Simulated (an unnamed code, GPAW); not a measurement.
# ethane-1,2-dithiol between two Cu chains: relaxation, then transmission at several levels

Aim: the conductance of ethane-1,2-dithiol between two Cu chains after relaxation, and whether geometry, basis or functional moves it most.

Calculated with GPAW 26.7.0 and the unnamed code; unnamed-code plane waves; relaxation of the junction with the lead ends held, in the first sound run; inputs show where later runs differ.

**1. Starting point**

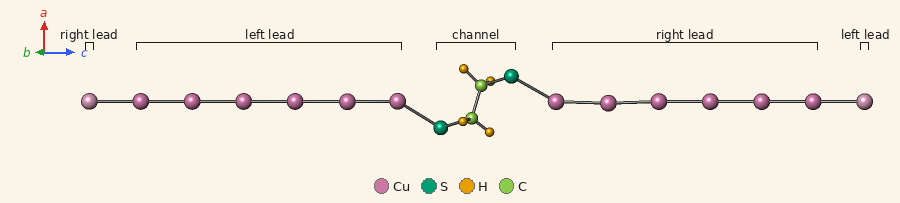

The cell as given, from the side, with the c axis across the page (copper pink, sulfur teal, hydrogen orange, carbon green). Some periodic images of atoms are drawn too.

The cell holds 20 atoms: 12 Cu, 2 S, 4 H and 2 C. Its edges and angles: a = 9.345 Å, b = 9.000 Å, c = 32.364 Å, α = 90.0°, β = 90.0°, γ = 90.0°. Regions: left lead, 6 atoms (6 Cu); channel, 8 atoms (2 S, 4 H and 2 C); right lead, 6 atoms (6 Cu). Vacuum lies along a and b. The structure is stacked along c, and the current runs across the ab planes.

**2. Relaxing the atoms**

Transmission follows bond lengths closely, so the atoms between the held lead ends are relaxed first, from a slightly shaken start that lets symmetry break.

input.yaml

```yaml
crystal:
  lattice:
    - [9.3450254003, 0.0, 0.0]
    - [0.0, 9.0, 0.0]
    - [0.0, 0.0, 32.3637662188]
  atoms:
    - { symbol: Cu, position: [0.5, 0.5, 0.0355335653] }
    - { symbol: Cu, position: [0.5, 0.5, 0.1066006959] }
    - { symbol: Cu, position: [0.5, 0.5, 0.1776678265] }
    - { symbol: Cu, position: [0.5, 0.5, 0.248734957] }
    - { symbol: Cu, position: [0.4988453693, 0.5040122503, 0.3210969321] }
    - { symbol: Cu, position: [0.5010184111, 0.5013804473, 0.3904154239] }
    - { symbol: S, position: [0.3748018201, 0.4058101429, 0.4465577756] }
    - { symbol: H, position: [0.6552041589, 0.5154099353, 0.4822796159] }
    - { symbol: H, position: [0.4054920538, 0.6297485706, 0.4852004049] }
    - { symbol: C, position: [0.4204364846, 0.517510598, 0.4934310421] }
    - { symbol: C, position: [0.5753952364, 0.4836880633, 0.5052629484] }
    - { symbol: H, position: [0.5964039107, 0.3625697479, 0.5137247573] }
    - { symbol: H, position: [0.3546388708, 0.4758972435, 0.5165350612] }
    - { symbol: S, position: [0.6199402886, 0.5915765005, 0.5509270015] }
    - { symbol: Cu, position: [0.4992446907, 0.4999052411, 0.6092888495] }
    - { symbol: Cu, position: [0.4923326908, 0.5021547854, 0.6816781495] }
    - { symbol: Cu, position: [0.5, 0.5, 0.751265043] }
    - { symbol: Cu, position: [0.5, 0.5, 0.8223321735] }
    - { symbol: Cu, position: [0.5, 0.5, 0.8933993041] }
    - { symbol: Cu, position: [0.5, 0.5, 0.9644664347] }
kpoints:
  mp_grid: { grid: [1, 1, 3] }
hamiltonian:
  xc: pbe
scf:
  occupations: { method: fermi_dirac, width: 0.1 }
relax:
  f_tol: 0.03
  max_steps: 80
  constraints: [{ sites: [0, 1, 2, 3, 16, 17, 18, 19] }]
```

Launch:

```sh
$ dft run input.yaml --threads 4 --pin off --max-ram 8192MiB --backend cpu --events-out ev --progress --plain --runs-dir out
```

Numbers of over 12 decimals in the logs are rounded to 6 here.

The log of the run:

```text
Engine: dft, x86_64-unknown-linux-gnu
Pseudopotentials: kind: paw
Pseudopotential: Cu, paw, valence charge 19, recommended cutoff 420 eV (normal), Cu.paw
Pseudopotential: S, paw, valence charge 6, recommended cutoff 420 eV (normal), S.paw
Pseudopotential: H, paw, valence charge 1, recommended cutoff 420 eV (normal), H.paw
Pseudopotential: C, paw, valence charge 4, recommended cutoff 420 eV (normal), C.paw
Functional definition: PBE
  parameter kappa = 0.804
  parameter beta = 0.066725
  exchange = pbe_x(kappa = kappa, mu = beta*pi^2/3)
  correlation = pbe_c(beta = beta)
Crystal: 20 atoms, lattice volume = 2721.962 Å³
Basis set: ecut = 420 eV, 53185 PW (Γ), exchange–correlation on 128×128×450 points (8 copies of the dense FFT grid, shifted against one another)
Bands: 152, of which v1, the nominal top of the filled ones, is band 126 counted from 1 (125 counted from 0)
Symmetry: 1 space group operations
Space group: P1 (ITA 1), of the structure as read, at distance tolerance 1.4e-4 Å
k-points: 2 of 3 (time reversal used)
Non-local potential: Cu, projectors of the file, l = 0: 3, l = 1: 2, l = 2: 3, l = 3: 1
Non-local potential: S, projectors of the file, l = 0: 2, l = 1: 2, l = 2: 2
Non-local potential: H, projectors of the file, l = 0: 2, l = 1: 1
Non-local potential: C, projectors of the file, l = 0: 2, l = 1: 2, l = 2: 1
PAW form: soft (Blöchl's): semilocal exchange-correlation on the pseudo side does not see the compensation charge
PAW one-centre angular grid: Cu, 590 points (default); XC on 64 Gauss nodes
PAW one-centre angular grid: S, 110 points (default); XC on 64 Gauss nodes
PAW one-centre angular grid: H, 110 points (default); XC on 64 Gauss nodes
PAW one-centre angular grid: C, 110 points (default); XC on 64 Gauss nodes
Initial density: superposition of atomic densities (neutral atoms: chi_scale 0, normalization atom), corrected by the library's trained network
Initial wavefunctions: pseudopotential atomic-orbital guess
Functional: x = pbe(κ = 0.804, μ = 0.219515), c = pbe(β = 0.066725)
SCF iter   1: F=—  HF=-81848.250178 eV  |F-HF|=—  |Δ(HF+E_count)|=         —  Δρ=2.80e-3  dr2=7.73e-1  ethr=1.77e-3  ⟨swp⟩=8.0  Hψ=1319  notcnv=0  defer=19
preconditioner: auto → LDOS  [insulator: Δε(μ)=0.395 eV  Ē_g=5.634 eV  σ=0.100 eV  W_gap=0.64  n_scr=294 (ndim 8)  ℏωp=8.9 eV  f_vac=0.791  D(μ)=18.08/eV (n_scr^D=66)  ε∞_Penn≈3.5  β→1.0]
SCF iter   2: F=—  HF=-81848.211841 eV  |F-HF|=—  |Δ(HF+E_count)|=   3.83e-2  Δρ=1.29e-3  dr2=6.30e-2  ethr=3.07e-4  ⟨swp⟩=2.0  Hψ=520  notcnv=0  defer=28
SCF iter   3: F=—  HF=-81848.244941 eV  |F-HF|=—  |Δ(HF+E_count)|=   3.31e-2  Δρ=2.51e-3  dr2=1.23e-1  ethr=2.50e-5  ⟨swp⟩=3.0  Hψ=554  notcnv=0  defer=28
SCF iter   4: F=—  HF=-81848.226312 eV  |F-HF|=—  |Δ(HF+E_count)|=   1.86e-2  Δρ=5.93e-4  dr2=1.15e-2  ethr=2.50e-5  ⟨swp⟩=2.0  Hψ=504  notcnv=0  defer=28
SCF iter   5: F=—  HF=-81848.228514 eV  |F-HF|=—  |Δ(HF+E_count)|=   2.20e-3  Δρ=7.43e-4  dr2=1.23e-2  ethr=4.56e-6  ⟨swp⟩=2.0  Hψ=458  notcnv=0  defer=28
SCF iter   6: F=—  HF=-81848.229160 eV  |F-HF|=—  |Δ(HF+E_count)|=   6.46e-4  Δρ=3.43e-4  dr2=2.59e-3  ethr=4.56e-6  ⟨swp⟩=2.0  Hψ=394  notcnv=0  defer=28
SCF iter   7: F=—  HF=-81848.229042 eV  |F-HF|=—  |Δ(HF+E_count)|=   1.18e-4  Δρ=1.13e-4  dr2=4.11e-4  ethr=1.03e-6  ⟨swp⟩=2.0  Hψ=420  notcnv=0  defer=28
SCF iter   8: F=—  HF=-81848.229673 eV  |F-HF|=—  |Δ(HF+E_count)|=   6.31e-4  Δρ=1.01e-4  dr2=2.78e-4  ethr=1.63e-7  ⟨swp⟩=2.0  Hψ=418  notcnv=0  defer=28
SCF iter   9: F=—  HF=-81848.229698 eV  |F-HF|=—  |Δ(HF+E_count)|=   2.48e-5  Δρ=4.24e-5  dr2=5.19e-5  ethr=1.10e-7  ⟨swp⟩=2.0  Hψ=380  notcnv=0  defer=28
SCF iter  10: F=-81848.229734 eV  HF=-81848.229732 eV  |F-HF|=2.11e-6  |Δ(HF+E_count)|=   3.41e-5  Δρ=2.24e-5  dr2=2.22e-5  ethr=8.93e-9  ⟨swp⟩=4.0  Hψ=942  notcnv=0
SCF 1 converged in 10 iterations: F = -81848.229734 eV  dr2 = 2.22e-5
  greatest PAW one-centre occupation: 1.000 electrons in one spin orbital (limit 2), on the Cu atom at site 3 (counted from 0), in its partial waves of l = 0
relax step   1: F+E_penalty+E_count = -81848.22973399 eV  Δ(F+E_penalty+E_count) = +0.000e0 eV  max|allowed force component| = 2.383e0 eV/Å  Δτ_max = 0.0000 Å  (10 SCF iters, dr2 threshold 2.25e-5 eV, accepted)
Initial density: handed on by an earlier stage of this run
Initial wavefunctions: those handed on with the density
iter 1 solved again at ethr=1.71e-4 eV; its pass at ethr=3.10e-3 eV (dr2=4.31e-1 eV) is discarded
SCF iter   1: F=—  HF=-81848.820793 eV  |F-HF|=—  |Δ(HF+E_count)|=         —  Δρ=5.00e-3  dr2=4.42e-1  ethr=1.71e-4  ⟨swp⟩=2.0  Hψ=1046  notcnv=0  defer=27
preconditioner: auto → LDOS  [insulator: Δε(μ)=0.407 eV  Ē_g=5.606 eV  σ=0.100 eV  W_gap=0.60  n_scr=294 (ndim 8)  ℏωp=8.9 eV  f_vac=0.793  D(μ)=16.85/eV (n_scr^D=66)  ε∞_Penn≈3.5  β→1.0]
SCF iter   2: F=—  HF=-81848.756714 eV  |F-HF|=—  |Δ(HF+E_count)|=   6.41e-2  Δρ=1.72e-3  dr2=1.07e-1  ethr=1.71e-4  ⟨swp⟩=3.0  Hψ=464  notcnv=0  defer=27
SCF iter   3: F=—  HF=-81848.765687 eV  |F-HF|=—  |Δ(HF+E_count)|=   8.97e-3  Δρ=2.50e-3  dr2=1.32e-1  ethr=4.25e-5  ⟨swp⟩=2.0  Hψ=621  notcnv=0  defer=28
SCF iter   4: F=—  HF=-81848.753230 eV  |F-HF|=—  |Δ(HF+E_count)|=   1.25e-2  Δρ=1.00e-3  dr2=2.73e-2  ethr=4.25e-5  ⟨swp⟩=2.0  Hψ=318  notcnv=0  defer=28
SCF iter   5: F=—  HF=-81848.755089 eV  |F-HF|=—  |Δ(HF+E_count)|=   1.86e-3  Δρ=6.89e-4  dr2=1.04e-2  ethr=1.08e-5  ⟨swp⟩=2.0  Hψ=293  notcnv=0  defer=28
SCF iter   6: F=—  HF=-81848.757194 eV  |F-HF|=—  |Δ(HF+E_count)|=   2.11e-3  Δρ=4.28e-4  dr2=4.87e-3  ethr=4.12e-6  ⟨swp⟩=2.0  Hψ=415  notcnv=0  defer=28
SCF iter   7: F=—  HF=-81848.758961 eV  |F-HF|=—  |Δ(HF+E_count)|=   1.77e-3  Δρ=2.13e-4  dr2=1.60e-3  ethr=1.93e-6  ⟨swp⟩=2.5  Hψ=409  notcnv=0  defer=28
SCF iter   8: F=—  HF=-81848.758804 eV  |F-HF|=—  |Δ(HF+E_count)|=   1.57e-4  Δρ=5.06e-5  dr2=1.41e-4  ethr=6.33e-7  ⟨swp⟩=1.0  Hψ=276  notcnv=0  defer=28
SCF iter   9: F=—  HF=-81848.759015 eV  |F-HF|=—  |Δ(HF+E_count)|=   2.11e-4  Δρ=2.99e-5  dr2=3.42e-5  ethr=5.61e-8  ⟨swp⟩=2.0  Hψ=422  notcnv=0  defer=28
SCF iter  10: F=—  HF=-81848.759142 eV  |F-HF|=—  |Δ(HF+E_count)|=   1.27e-4  Δρ=2.10e-5  dr2=1.31e-5  ethr=1.36e-8  ⟨swp⟩=3.0  Hψ=725  notcnv=0
SCF iter  11: F=-81848.759151 eV  HF=-81848.759151 eV  |F-HF|=4.30e-7  |Δ(HF+E_count)|=   9.71e-6  Δρ=1.13e-5  dr2=5.07e-6  ethr=5.19e-9  ⟨swp⟩=1.0  Hψ=680  notcnv=0
SCF 2 converged in 11 iterations: F = -81848.759151 eV  dr2 = 5.07e-6
[...]
relax step   7: F+E_penalty+E_count = -81849.30406122 eV  Δ(F+E_penalty+E_count) = -7.293e-2 eV  max|allowed force component| = 1.699e-1 eV/Å  Δτ_max = 0.1949 Å  (9 SCF iters, dr2 threshold 3.19e-5 eV, accepted)
relax step   8: F+E_penalty+E_count = -81849.36827808 eV  Δ(F+E_penalty+E_count) = -6.422e-2 eV  max|allowed force component| = 1.977e-1 eV/Å  Δτ_max = 0.1948 Å  (9 SCF iters, dr2 threshold 2.57e-5 eV, accepted)
relax step   9: F+E_penalty+E_count = -81849.42157496 eV  Δ(F+E_penalty+E_count) = -5.330e-2 eV  max|allowed force component| = 1.111e-1 eV/Å  Δτ_max = 0.2000 Å  (7 SCF iters, dr2 threshold 3.48e-5 eV, accepted)
relax step  10: F+E_penalty+E_count = -81849.45338655 eV  Δ(F+E_penalty+E_count) = -3.181e-2 eV  max|allowed force component| = 1.905e-1 eV/Å  Δτ_max = 0.2000 Å  (8 SCF iters, dr2 threshold 3.90e-6 eV, accepted)
relax step  11: F+E_penalty+E_count = -81849.48641219 eV  Δ(F+E_penalty+E_count) = -3.303e-2 eV  max|allowed force component| = 2.110e-1 eV/Å  Δτ_max = 0.1950 Å  (8 SCF iters, dr2 threshold 1.15e-5 eV, accepted)
relax step  12: F+E_penalty+E_count = -81849.50479810 eV  Δ(F+E_penalty+E_count) = -1.839e-2 eV  max|allowed force component| = 3.348e-1 eV/Å  Δτ_max = 0.1943 Å  (8 SCF iters, dr2 threshold 4.45e-5 eV, accepted)
relax step  13: F+E_penalty+E_count = -81849.52581306 eV  Δ(F+E_penalty+E_count) = -2.101e-2 eV  max|allowed force component| = 3.047e-1 eV/Å  Δτ_max = 0.1408 Å  (6 SCF iters, dr2 threshold 1.00e-4 eV, accepted)
relax step  14: F+E_penalty+E_count = -81849.54572372 eV  Δ(F+E_penalty+E_count) = -1.991e-2 eV  max|allowed force component| = 2.788e-1 eV/Å  Δτ_max = 0.1513 Å  (7 SCF iters, dr2 threshold 7.69e-5 eV, accepted)
relax step  15: F+E_penalty+E_count = -81849.55453861 eV  Δ(F+E_penalty+E_count) = -8.815e-3 eV  max|allowed force component| = 2.137e-1 eV/Å  Δτ_max = 0.1223 Å  (7 SCF iters, dr2 threshold 6.44e-5 eV, accepted)
relax step  16: F+E_penalty+E_count = -81849.55794861 eV  Δ(F+E_penalty+E_count) = -3.410e-3 eV  max|allowed force component| = 1.342e-1 eV/Å  Δτ_max = 0.0566 Å  (6 SCF iters, dr2 threshold 2.68e-5 eV, accepted)
relax step  17: F+E_penalty+E_count = -81849.55954651 eV  Δ(F+E_penalty+E_count) = -1.598e-3 eV  max|allowed force component| = 2.712e-2 eV/Å  Δτ_max = 0.0669 Å  (7 SCF iters, dr2 threshold 7.10e-6 eV, accepted)
relax step  18: F+E_penalty+E_count = -81849.55955018 eV  Δ(F+E_penalty+E_count) = -3.671e-6 eV  max|allowed force component| = 2.718e-2 eV/Å  Δτ_max = 0.0000 Å  (6 SCF iters, accepted)
SCF iter   1: F=—  HF=-81849.561761 eV  |F-HF|=—  |Δ(HF+E_count)|=         —  Δρ=6.51e-4  dr2=5.73e-3  ethr=2.39e-5  ⟨swp⟩=3.5  Hψ=601  notcnv=0  defer=26
preconditioner: auto → LDOS  [metal: Δε(μ)=0.487 eV  Ē_g=5.630 eV  σ=0.100 eV  W_gap=0.50  n_scr=294 (ndim 8)  ℏωp=8.9 eV  f_vac=0.794  D(μ)=14.75/eV (n_scr^D=50)  β→1.0]
SCF iter   2: F=—  HF=-81849.560473 eV  |F-HF|=—  |Δ(HF+E_count)|=   1.29e-3  Δρ=2.49e-4  dr2=2.45e-3  ethr=2.27e-6  ⟨swp⟩=2.0  Hψ=580  notcnv=0  defer=26
SCF iter   3: F=—  HF=-81849.559900 eV  |F-HF|=—  |Δ(HF+E_count)|=   5.73e-4  Δρ=1.79e-4  dr2=5.98e-4  ethr=9.73e-7  ⟨swp⟩=2.0  Hψ=494  notcnv=0  defer=26
SCF iter   4: F=—  HF=-81849.559799 eV  |F-HF|=—  |Δ(HF+E_count)|=   1.01e-4  Δρ=7.03e-5  dr2=9.34e-5  ethr=2.37e-7  ⟨swp⟩=2.0  Hψ=528  notcnv=0  defer=26
SCF iter   5: F=—  HF=-81849.559840 eV  |F-HF|=—  |Δ(HF+E_count)|=   4.13e-5  Δρ=1.34e-5  dr2=6.71e-6  ethr=3.71e-8  ⟨swp⟩=2.0  Hψ=412  notcnv=0  defer=26
SCF iter   6: F=—  HF=-81849.559851 eV  |F-HF|=—  |Δ(HF+E_count)|=   1.11e-5  Δρ=1.30e-5  dr2=4.16e-6  ethr=2.66e-9  ⟨swp⟩=2.0  Hψ=426  notcnv=0  defer=26
SCF iter   7: F=—  HF=-81849.559854 eV  |F-HF|=—  |Δ(HF+E_count)|=   2.30e-6  Δρ=7.51e-6  dr2=1.92e-6  ethr=1.65e-9  ⟨swp⟩=2.0  Hψ=417  notcnv=0  defer=26
SCF iter   8: F=—  HF=-81849.559855 eV  |F-HF|=—  |Δ(HF+E_count)|=   1.37e-6  Δρ=4.60e-6  dr2=6.56e-7  ethr=7.61e-10  ⟨swp⟩=1.0  Hψ=278  notcnv=0  defer=26
SCF iter   9: F=—  HF=-81849.559855 eV  |F-HF|=—  |Δ(HF+E_count)|=   3.51e-7  Δρ=2.77e-6  dr2=1.82e-7  ethr=2.60e-10  ⟨swp⟩=2.0  Hψ=420  notcnv=0  defer=26
SCF iter  10: F=-81849.559855 eV  HF=-81849.559855 eV  |F-HF|=2.60e-8  |Δ(HF+E_count)|=   5.25e-8  Δρ=1.32e-6  dr2=4.91e-8  ethr=3.97e-11  ⟨swp⟩=4.0  Hψ=972  notcnv=0
SCF 19 converged in 10 iterations: F = -81849.559855 eV  dr2 = 4.91e-8
relax step  19: F+E_penalty+E_count = -81849.55985531 eV  Δ(F+E_penalty+E_count) = -3.051e-4 eV  max|allowed force component| = 2.562e-2 eV/Å  Δτ_max = 0.0314 Å  (10 SCF iters, accepted)
SCF converged after 10 iterations
Free energy (F): -81849.559855 eV
Harris-Foulkes:  -81849.559855 eV  (|F-HF|=2.60e-8)
Internal energy: -81849.020510 eV  (E = F + TS)
E sigma→0 (E₀):  -81849.290183 eV
Entropy (-TS):   -0.539345 eV (-26.967 meV/atom)
Fermi energy:    -3.781517 eV
--- Per-component energies (eV) ---
  E_band       = -8831.344548
  E_kinetic    = 4043.498478
  E_local      = -124843.948708  (includes V_loc(G=0)·N_el)
  E_nonlocal   = 4909.738059
  E_hartree    = 57184.573923
  E_xc         = -1357.222180
  E_vxc        = -1665.730974  (∫ρ·V_xc dr)
  E_paw        = -21461.352891  (= ΣΔE_a)
  E_vpaw       = -5644.041869  (= ΣTr[D̂ρ^β])
  E_aug_tail   = -0.002087  (compensation charges beyond the density's cutoff)
  E_ewald      = -324.305104
  E_smearing   = -0.539345  (= −TS)
  E_closure    = -0.000000  (closes the sum)
  Σ components = -81849.559855   (vs F -81849.559855, Δ=0.00e0)
--- Forces (eV/Å), atoms counted from 1 ---
  atom   1  Cu     0.01044965     0.00641213     0.03908431
  atom   2  Cu     0.01180088     0.00820954    -0.03366329
  atom   3  Cu    -0.09209282    -0.05657761     0.02981373
  atom   4  Cu     0.08174692     0.05161641     0.41460288
  atom   5  Cu     0.00825812     0.00212726    -0.00297174
  atom   6  Cu    -0.00743178     0.00218517    -0.00467096
  atom   7  S      0.00702015    -0.01237081    -0.00253013
  atom   8  H      0.00766104     0.00753458     0.00008715
  atom   9  H      0.00802460     0.00683437     0.00149039
  atom  10  C     -0.00688922     0.01598857    -0.02562214
  atom  11  C      0.00724205    -0.01120675     0.01571507
  atom  12  H     -0.00844974    -0.00545390    -0.00117172
  atom  13  H     -0.00862262    -0.00798476    -0.00077320
  atom  14  S      0.00263671    -0.00014727     0.00982258
  atom  15  Cu    -0.00598372     0.00290411     0.00354131
  atom  16  Cu     0.00002079     0.00143557     0.00144871
  atom  17  Cu    -0.08371058    -0.05571683    -0.40925526
  atom  18  Cu     0.09008333     0.05940368    -0.02947839
  atom  19  Cu    -0.01156410    -0.00844722     0.03360565
  atom  20  Cu    -0.01018517    -0.00675415    -0.03906578
  max |Σ_I F_I| component: 1.45e-5 eV/Å
--- Relaxed structure (19 steps of the walk, 19 accepted, 0 SCFs on fresh bases) ---
  F+E_penalty+E_count = -81849.55985531 eV   max|allowed force component| = 2.562e-2 eV/Å
  atoms:
    - { symbol: Cu, position: [0.5, 0.5, 0.0355335653] }
    - { symbol: Cu, position: [0.5, 0.5, 0.106601] }
    - { symbol: Cu, position: [0.5, 0.5, 0.1776678265] }
    - { symbol: Cu, position: [0.5, 0.5, 0.248734957] }
    - { symbol: Cu, position: [0.405575, 0.435875, 0.313297] }
    - { symbol: Cu, position: [0.516459, 0.486084, 0.376852] }
    - { symbol: S, position: [0.558299, 0.414864, 0.438292] }
    - { symbol: H, position: [0.636023, 0.467652, 0.524979] }
    - { symbol: H, position: [0.517332, 0.647107, 0.475725] }
    - { symbol: C, position: [0.478110, 0.532807, 0.478888] }
    - { symbol: C, position: [0.519293, 0.468486, 0.521216] }
    - { symbol: H, position: [0.480216, 0.354120, 0.524360] }
    - { symbol: H, position: [0.361371, 0.533809, 0.475151] }
    - { symbol: S, position: [0.438758, 0.586261, 0.561792] }
    - { symbol: Cu, position: [0.482698, 0.514840, 0.623105] }
    - { symbol: Cu, position: [0.592212, 0.566995, 0.686706] }
    - { symbol: Cu, position: [0.5, 0.5, 0.751265043] }
    - { symbol: Cu, position: [0.5, 0.5, 0.8223321735] }
    - { symbol: Cu, position: [0.5, 0.5, 0.893399] }
    - { symbol: Cu, position: [0.5, 0.5, 0.9644664347] }
```

It took 7 min on 4 threads of AMD EPYC 7R43, shared host; peak memory 3.6 GiB.

[end of part 1 of 4]

[Logs are printed without paths, hosts, clocks, repeated set-up lines and the standing remarks that a program may print on its own settings, such as how far it seeks lower states.]

[Hosts, paths, dates, database ids (printed as entryN), source tags and the programs' standing remarks are cut or masked in the printed files.]
